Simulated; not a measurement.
The calculation's input:

```
crystal:
  periodic: [false, false, false]
  atoms:
    - { symbol: B, position_ang: [-0.013332, -0.124476, -0.00372] }
    - { symbol: H, position_ang: [-0.091214, -0.414584, 1.159916] }
    - { symbol: C, position_ang: [1.408472, -0.132032, -0.684782] }
    - { symbol: H, position_ang: [1.60091, -1.185221, -0.985067] }
    - { symbol: H, position_ang: [1.473533, 0.46419, -1.612179] }
    - { symbol: H, position_ang: [2.243283, 0.139185, -0.015817] }
    - { symbol: C, position_ang: [-1.355668, -0.030244, -0.826621] }
    - { symbol: H, position_ang: [-1.669202, -1.076178, -1.036221] }
    - { symbol: H, position_ang: [-2.198006, 0.410663, -0.264096] }
    - { symbol: H, position_ang: [-1.268552, 0.473555, -1.805327] }
    - { symbol: "N", position_ang: [0.041225, 2.370117, 1.139445] }
    - { symbol: H, position_ang: [0.928741, 2.381578, 0.623186] }
    - { symbol: H, position_ang: [-0.707316, 2.474139, 0.443287] }
    - { symbol: H, position_ang: [-0.054174, 1.411908, 1.543795] }
basis:
  gaussian: { orbitals: "6-31G*" }
hamiltonian:
  xc: pbe
  dispersion: d4
relax:
  f_tol: 0.03
  max_steps: 50
output:
  orbitals: {}
```

Run with:

```sh
dft run input.yaml --threads 1 --pin off --max-ram 2048MiB --backend cpu --events-out ev --progress --plain --runs-dir out
```

The fields are those of the run's last geometry, not of the input's.

Theory: RKS PBE-D4/6-31G*.

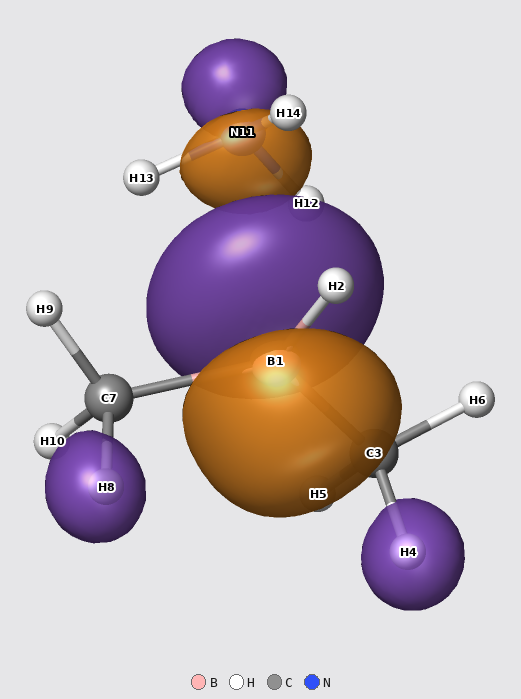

C2H7B···NH3. The LUMO at ±0.15 Å⁻³ᐟ² (orange and purple are the two phases), seen at an oblique angle.

**Where does this orbital lie, and at what energy?**

Its weight (Hirshfeld) is mainly on B1 (about 50 %), N11 (about 10 %), C3 (about 10 %) and C7 (about 10 %). Its energy is −0.87 eV.

Time and hardware: the PBE-D4/6-31G* relaxation behind this (14 atoms in its input) needed 25 s (wall time) on one thread of Arm Neoverse V1, with a peak memory of 0.12 GiB. The host was shared with other jobs. The program was a development build.
